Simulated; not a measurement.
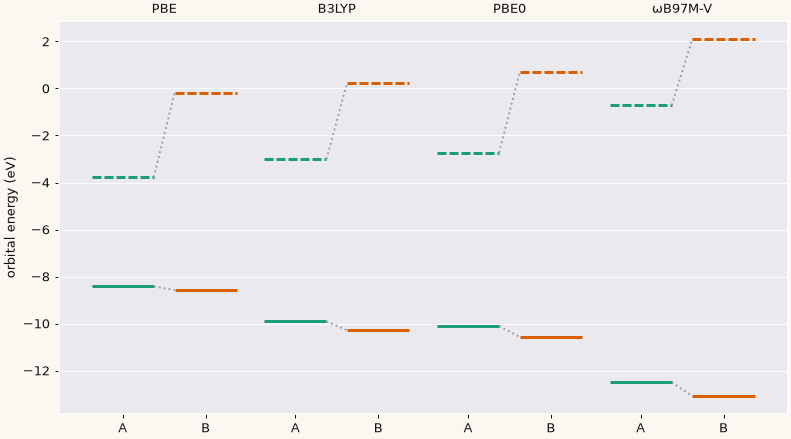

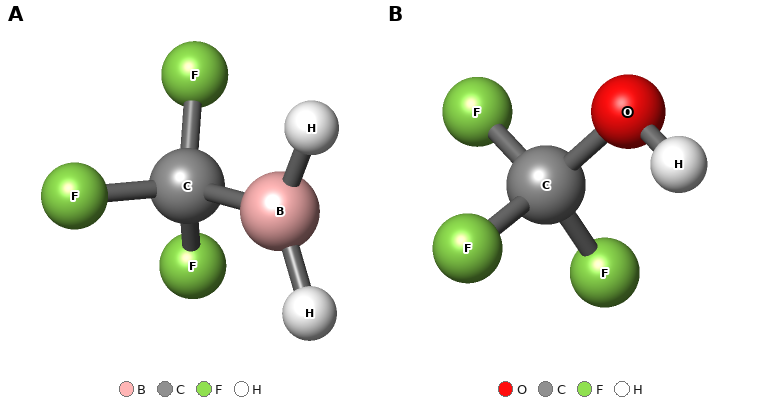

One change: A, CH₂BF₃ (SMILES BC(F)(F)F), becomes B, CHF₃O (SMILES OC(F)(F)F). BH₂ on C is replaced by OH. HOMO (solid) and LUMO (dashed) computed in def2-TZVPP at PBE0-D4/def2-TZVP geometries, both minima by their frequencies, gas phase. Empty levels above zero depend strongly on the basis.

Q: What does the change do to HOMO and LUMO?

A: PBE: the HOMO falls by 0.15 eV, the LUMO rises by 3.58 eV, and the separation goes from 4.65 to 8.37 eV. B3LYP: the HOMO falls by 0.37 eV, the LUMO rises by 3.25 eV, and the separation goes from 6.91 to 10.54 eV. PBE0: the HOMO falls by 0.46 eV, the LUMO rises by 3.44 eV, and the separation goes from 7.37 to 11.27 eV. ωB97M-V: the HOMO falls by 0.59 eV, the LUMO rises by 2.84 eV, and the separation goes from 11.79 to 15.21 eV.

Q: Do the functionals agree on the effect?

A: They agree on the direction for both levels; the HOMO shift lies between −0.59 and −0.15 eV and the LUMO shift between 2.84 and 3.58 eV, while the separations themselves differ by up to 7.1 eV between functionals.
